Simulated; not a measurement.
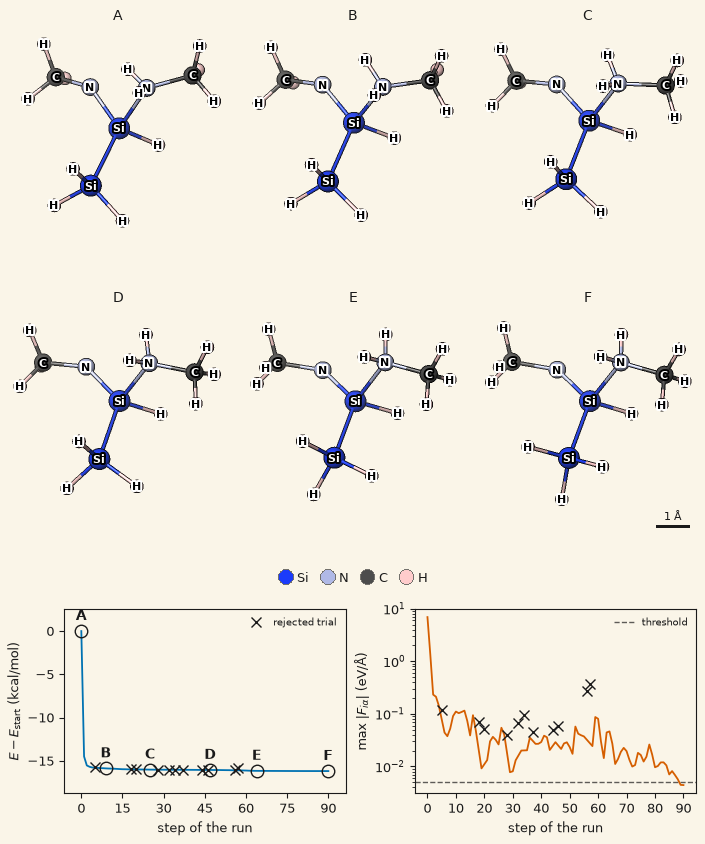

Frames of a relaxation of C2H12N2Si2 (started from a transition state, displaced along its imaginary mode), marked on the history of the run. Style: ball-and-stick. Shown at a tilt.

Computed with RKS PBE0-D4/def2-TZVP. Set-up: force threshold 0.005 eV/Å; at most 200 steps.

### What happens along the run?

An H atom moves most after the best rigid fit: 1.28 Å. Largest moves by element: H 1.28 Å, N 0.68 Å, C 0.65 Å, Si 0.44 Å. Among the contacts that change: H–N 0.896 → 1.020 Å, N–Si 1.941 → 1.997 Å, N–Si 1.611 → 1.593 Å, C–N 1.405 → 1.422 Å. Among the angles between lasting bonds that change: N–Si–N 84.4° → 104.4°, Si–N–H 82.8° → 99.2°, N–Si–H 100.4° → 92.0°. Among other motions, groups turn about N–Si by about 70°, C–N by about 50°, N–Si by about 40°. After 79 accepted moves (90 points after the start) the energy has fallen by 16.2 kcal/mol. The largest force component goes from 6.9 to 0.0044 eV/Å. The line search rejected the trial steps at points 5, 18, 20, 28, 32, 34, 37, 44 and more of the run, counted from 0. From step 0 to 9: an H atom moves most (0.45 Å), energy −15.9 kcal/mol. From step 9 to 25: H atoms move most (0.46 Å), energy −0.14 kcal/mol. From step 25 to 47: H atoms move most (0.40 Å), energy −0.04 kcal/mol. From step 47 to 64: an H atom moves most (0.47 Å), energy −0.10 kcal/mol. From step 64 to 90: an H atom moves most (0.45 Å), energy −0.03 kcal/mol.

| step | E − E(0), kcal/mol | largest force component, eV/Å | note |
| --- | --- | --- | --- |
| 0 | 0.00 | 6.9372 |  |
| 1 | -14.49 | 1.3464 |  |
| 2 | -15.52 | 0.2326 |  |
| 3 | -15.68 | 0.2119 |  |
| 4 | -15.76 | 0.1430 |  |
| 5 | -15.72 | 0.1188 | rejected |
| 6 | -15.81 | 0.0442 |  |
| 7 | -15.83 | 0.0377 |  |
| 8 | -15.85 | 0.0524 |  |
| 9 | -15.87 | 0.0910 |  |
| 10 | -15.88 | 0.1107 |  |
| 14 | -15.94 | 0.0736 |  |
| 18 | -15.97 | 0.0715 | rejected |
| 23 | -16.00 | 0.0366 |  |
| 27 | -16.01 | 0.0403 |  |
| 31 | -16.02 | 0.0131 |  |
| 35 | -16.03 | 0.0203 |  |
| 39 | -16.03 | 0.0270 |  |
| 44 | -16.04 | 0.0495 | rejected |
| 48 | -16.05 | 0.0274 |  |
| 52 | -16.06 | 0.0574 |  |
| 56 | -16.00 | 0.2735 | rejected |
| 61 | -16.13 | 0.0299 |  |
| 65 | -16.15 | 0.0271 |  |
| 69 | -16.16 | 0.0226 |  |
| 73 | -16.16 | 0.0106 |  |
| 77 | -16.17 | 0.0154 |  |
| 82 | -16.17 | 0.0119 |  |
| 86 | -16.17 | 0.0082 |  |
| 90 | -16.18 | 0.0044 |  |

The PBE0-D4/def2-TZVP run behind this (18 atoms in its input) took 5.3 min of wall time on one NVIDIA H100 GPU, with 2 threads of AMD EPYC 7R13. Launch command: `dft run in.yaml --threads 2 --pin off --events-out ev --progress --plain --max-ram 32768MiB --backend cuda --devices 0, --max-vram 18GiB`. The host and GPU were shared with other jobs. The program was a development build.
